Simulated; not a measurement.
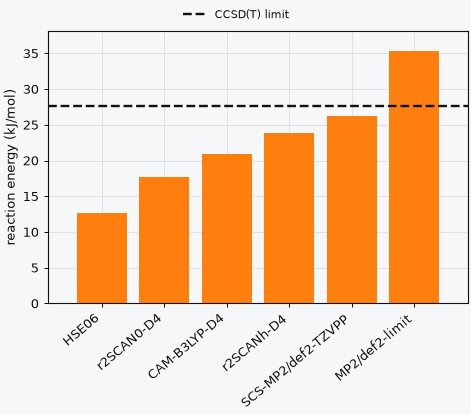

Electronic reaction energy of CH₇InOSi ([OH][InH][CH2][SiH3]) + H₂ ([H][H]) → CH₇InSi ([SiH3][CH2][InH2]) + H₂O (O) (SMILES in brackets) at several levels (functionals in def2-TZVPP unless a basis is named), isolated molecules at PBE0-D4 triple-zeta geometries, minima by their frequencies, no zero-point or thermal terms. The line is frozen-core CCSD(T) at the basis limit (MP2 extrapolated from triple and quadruple zeta, plus CCSD(T) less MP2 in a smaller set). No dispersion term is added to HSE06. The distance of SCS-MP2/def2-TZVPP to the limit includes basis error. Core potentials past Kr. The limit lies 6.3 kJ/mol from CCSD(T)/def2-TZVPP, so the line itself is uncertain by a part of that.

### What do zero-point energy and temperature add?

Zero-point change 9.6 kJ/mol; at 298.15 K and 1 bar the CCSD(T) limit plus thermal terms gives an enthalpy of reaction of 35.6 and a free energy of 27.2 kJ/mol (harmonic PBE0-D4 modes, ideal gas).

### Which level comes closest to the line (CCSD(T) limit), and which misses most?

Closest SCS-MP2/def2-TZVPP (26.3 kJ/mol), against 27.7 kJ/mol; farthest HSE06 (12.6 kJ/mol).

Known limits of this run: outer-core shells are correlated without core-valence functions, which makes the correlated values less sure; spin-orbit coupling is left out, and with In it can shift these values; one conformer of each flexible molecule.
